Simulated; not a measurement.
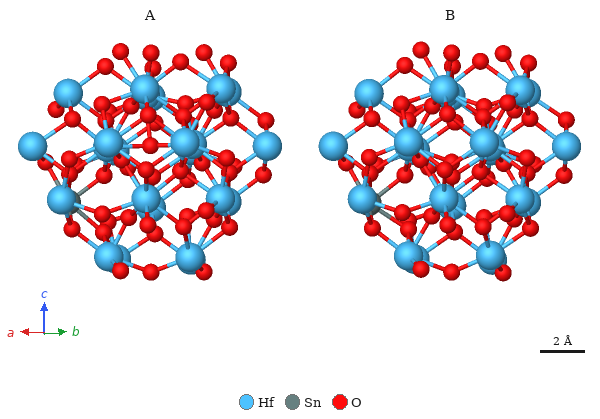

Two geometries of a defect cell of composition Hf$_{30}$SnO$_{64}$ (cell charge +1), drawn at one scale. One is the start of a relaxation, the other its converged end. Style: ball-and-stick. Shown: the atoms within 5.8 Å of the atom that moves most (axes of the cell of the calculation (origin shifted)), from a free direction.

The calculation used an electronic-structure code, DFT, PBEsol, PAW, plane waves. Set-up: plane-wave cutoff 420 eV; k-point mesh 1 × 1 × 1; mesh shifted by (0.25, 0.25, 0.25); collinear spin; atoms relaxed in a fixed cell; force threshold 0.03 eV/Å; at most 80 steps.

> Which one is relaxed?

Structure A is the relaxed one. The atom that moves furthest is an O atom (0.78 Å roughly along [0 −1 3]). By element the largest moves are O 0.78 Å, Hf 0.16 Å, Sn 0.06 Å. The cell doesn't change. Among the contacts that change: Hf–O 3.429 → 2.550 Å, Hf–Hf 3.389 → 3.521 Å, Hf–O 2.167 → 2.037 Å, Hf–Hf 3.560 → 3.432 Å. New bonds form, among them: Hf–O (3.43 → 2.55 Å). Bond angles that change, for instance: Hf–O–Hf 125.8° → 137.6°, Hf–O–Hf 128.7° → 140.4°, Hf–O–Hf 125.5° → 135.1°. Over 8 geometry steps the energy falls by 2.000 eV per cell of the calculation. Largest force component: 1.3 eV/Å at the start, 0.01 eV/Å at the end. The program noted that the starting moments weren't kept.

Limits of the set-up: the cell is charged, on a uniform background, and energies carry no finite-size correction.

Run time: the PBEsol relaxation behind this (95 atoms in its input) needed 18 s (wall time) on one NVIDIA GB200 GPU, with 8 threads of Arm Neoverse V2. The command was `dft run in.yaml --threads 8 --pin off --max-ram 118750MiB --runs-dir r --events-out ev --progress --plain --backend cuda --devices 0, --max-vram 170GiB`. The host was shared with other jobs. The program was a development build.
